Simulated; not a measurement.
**Geometry relaxation, with input and output: InCl**

System: InCl.
Method: wB97X-V/def2-SVP, RKS, core potentials def2-SVP.

Figures and captions count atoms from 1; the log counts them from 0 in places.

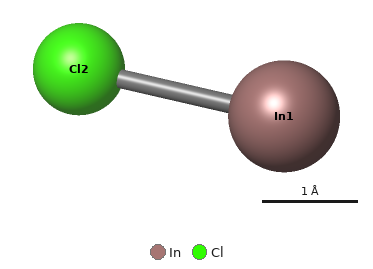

**Figure 1.** The input geometry (ball-and-stick view, seen at a tilt; atoms are numbered from 1 in the order of the input). Sticks mark near contacts. Bond lengths as drawn: Cl–In 2.35 Å.

## Input
```yaml
crystal:
  periodic: [false, false, false]
  atoms:
    - {symbol: In, position_ang: [-0.437600, -1.723300, -1.270600]}
    - {symbol: Cl, position_ang: [0.330700, -3.933200, -1.041200]}
basis:
  gaussian:
    orbitals: def2-SVP
relax: {}
hamiltonian:
  xc: {name: wB97X-V}
```

Run on 1 thread of Arm Neoverse V2, 112 GiB of memory available, shared host.

Run as:
```bash
dft run job.yaml --threads 1 --pin off --max-ram 3480MiB --events-out events.jsonl --progress --plain --runs-dir runs
```

## Output
```
The last accepted step is kept in runs//last_step.txt (removed where the run ends without a failure and the disk answers)
Functional definition: wB97X-V
  name "wB97X-V"
  parameter omega = 0.3/bohr
  parameter cx = 0.167
  parameter cx1 = 0.603
  parameter cx2 = 1.194
  parameter css0 = 0.556
  parameter css1 = -0.257
  parameter cos0 = 1.219
  parameter cos1 = -1.850
  parameter b = 6.0
  parameter c = 0.01
  exchange = spin_sum(e_x_unif_sr(omega)*poly(b97_u_x, 1 - cx, cx1, cx2)) + cx*exact_x_sr(omega) + exact_x_lr(omega)
  correlation = spin_sum(e_c_pw_same_spin*poly(b97_u_same, css0, css1))
      + integral(e_c_pw_opposite_spin*poly(b97_u_opposite, cos0, cos1)) + vv10(b, c)
537 factors; integrals over basis functions are off by at most 2.7e-4 eV
151 factors; integrals over basis functions are off by at most 3.8e-6 eV
mean field evaluation 1: about -17690.9414 eV, gradient 1.7e1 eV
mean field evaluation 2: about -17691.5696 eV, gradient 1.3e1 eV
mean field evaluation 4: about -17691.9743 eV, gradient 1.6e-1 eV
mean field evaluation 8: about -17691.9768 eV, gradient 3.1e-3 eV
mean field -17691.97681500 eV, -650.1681558987 hartree, gradient 2.2e-5 eV, S^2 0.000000; 0 other end points of the search recorded, 0 dependent functions left out
the calculation of the forces begins
reference -17691.97681353 eV, -650.1681558446 hartree; 19, 19 occupied and 25, 25 virtual orbitals, 537 factors
relax step   1: F+E_penalty+E_count = -17691.97681500 eV  Δ(F+E_penalty+E_count) = +0.000e0 eV  max|allowed force component| = 8.015e-1 eV/Å  Δτ_max = 0.0000 Å  (24 SCF iters, accepted)
these checks for a lower state are left out or cut short: starts, cluster_reference, orbital_swaps, neighbouring_geometries, increment
537 factors; integrals over basis functions are off by at most 3.0e-4 eV
151 factors; integrals over basis functions are off by at most 3.8e-6 eV
mean field evaluation 16: about -17692.0017 eV, gradient 2.6e-2 eV
mean field -17692.00372839 eV, -650.1691449474 hartree, gradient 2.0e-5 eV, S^2 0.000000; 0 other end points of the search recorded, 0 dependent functions left out
the calculation of the forces begins
reference -17692.00372691 eV, -650.1691448932 hartree; 19, 19 occupied and 25, 25 virtual orbitals, 537 factors
relax step   2: F+E_penalty+E_count = -17692.00372839 eV  Δ(F+E_penalty+E_count) = -2.691e-2 eV  max|allowed force component| = 9.932e-2 eV/Å  Δτ_max = 0.0385 Å  (27 SCF iters, accepted)
these checks for a lower state are left out or cut short: starts, cluster_reference, orbital_swaps, neighbouring_geometries, increment
537 factors; integrals over basis functions are off by at most 3.0e-4 eV
151 factors; integrals over basis functions are off by at most 3.8e-6 eV
mean field -17692.00424370 eV, -650.1691638848 hartree, gradient 1.4e-5 eV, S^2 0.000000; 0 other end points of the search recorded, 0 dependent functions left out
the calculation of the forces begins
reference -17692.00424223 eV, -650.1691638306 hartree; 19, 19 occupied and 25, 25 virtual orbitals, 537 factors
relax step   3: F+E_penalty+E_count = -17692.00424370 eV  Δ(F+E_penalty+E_count) = -5.153e-4 eV  max|allowed force component| = 2.980e-3 eV/Å  Δτ_max = 0.0050 Å  (27 SCF iters, accepted)
537 factors; integrals over basis functions are off by at most 3.0e-4 eV
151 factors; integrals over basis functions are off by at most 3.8e-6 eV
mean field evaluation 32: about -17692.0042 eV, gradient 1.4e-5 eV
```

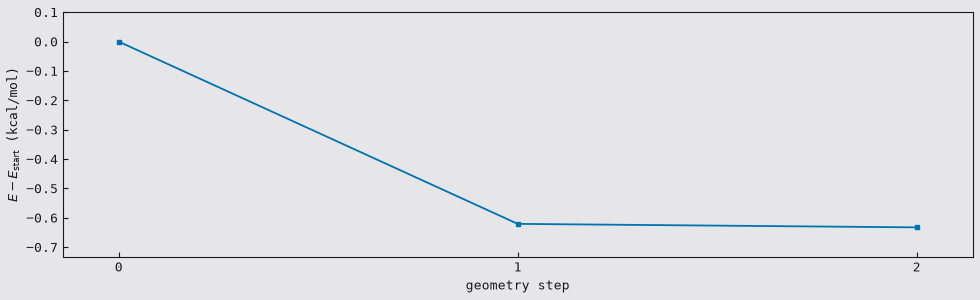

**Figure 2.** Progress of the relaxation, step by step (the first geometry is step 0 here and step 1 in the log).

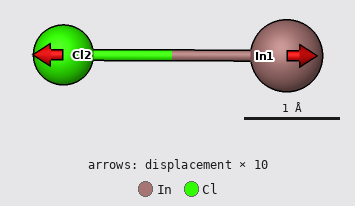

**Figure 3.** The starting structure with the displacements as red arrows, magnified 10 times (ball-and-stick view, seen on its broad side). The two geometries are laid on each other by the best rigid fit. The largest moves after the best rigid fit, 0.033 Å, are those of In1 and Cl2. Largest moves by element: In 0.033 Å, Cl 0.033 Å. Among the contacts that change: In1–Cl2 2.351 → 2.418 Å. The energy falls by 0.63 kcal/mol in 2 geometry steps. Largest force component: 0.8 eV/Å at the start, 0.003 eV/Å at the end. (Atoms are counted from 1 in the order of the input.)

```
mean field -17692.00424370 eV, -650.1691638848 hartree, gradient 1.4e-5 eV, S^2 0.000000; 1 other end points of the search recorded, 0 dependent functions left out
the calculation of the forces begins
reference -17692.00424223 eV, -650.1691638306 hartree; 19, 19 occupied and 25, 25 virtual orbitals, 537 factors
Total energy: -17692.00424223 eV, -650.1691638306 hartree
Atom 0 at    -0.448541    -1.691830    -1.273867 Å, force    -0.001036     0.002980    -0.000309 eV/Å
Atom 1 at     0.341641    -3.964670    -1.037933 Å, force     0.001036    -0.002980     0.000309 eV/Å
Dipole moment:    -0.218261     0.627794    -0.065169 e Å
```

## Trajectory as extended XYZ (Å, eV, eV/Å), 3 frames, from step=1 to step=3
```
2
Properties=species:S:1:pos:R:3:forces:R:3 step=1 energy=-17691.97682
In   -0.4376   -1.7233   -1.2706   -0.2787   0.8015  -0.0832
Cl    0.3307   -3.9332   -1.0412    0.2787  -0.8015   0.0832
2
Properties=species:S:1:pos:R:3:forces:R:3 step=2 energy=-17692.00373
In   -0.4502   -1.6871   -1.2744    0.0345  -0.0993   0.0103
Cl    0.3433   -3.9694   -1.0374   -0.0345   0.0993  -0.0103
2
Properties=species:S:1:pos:R:3:forces:R:3 step=3 energy=-17692.00424
In   -0.4485   -1.6918   -1.2739   -0.0010   0.0030  -0.0003
Cl    0.3416   -3.9647   -1.0379    0.0010  -0.0030   0.0003
```

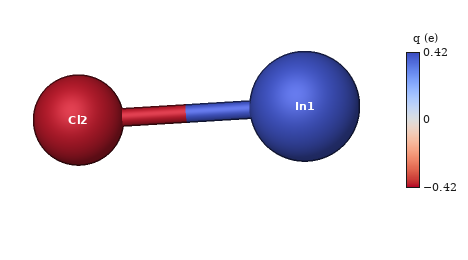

**Figure 4.** Mulliken charges, as the colour of each atom (ball-and-stick view, seen at a tilt; atoms are numbered from 1 in the order of the input). By element: In +0.40 and Cl −0.40 e.

## Results in brief

| quantity | value |
| --- | --- |
| outcome | converged |
| total energy | −650.169164 hartree |
| basis functions | 44 |
| largest force | 0.003 eV/Å |
| SCF solution under orbital rotations | stable |
| dipole moment | 3.21 D |
| wall time | 14 s |
| peak memory | 0.13 GiB |
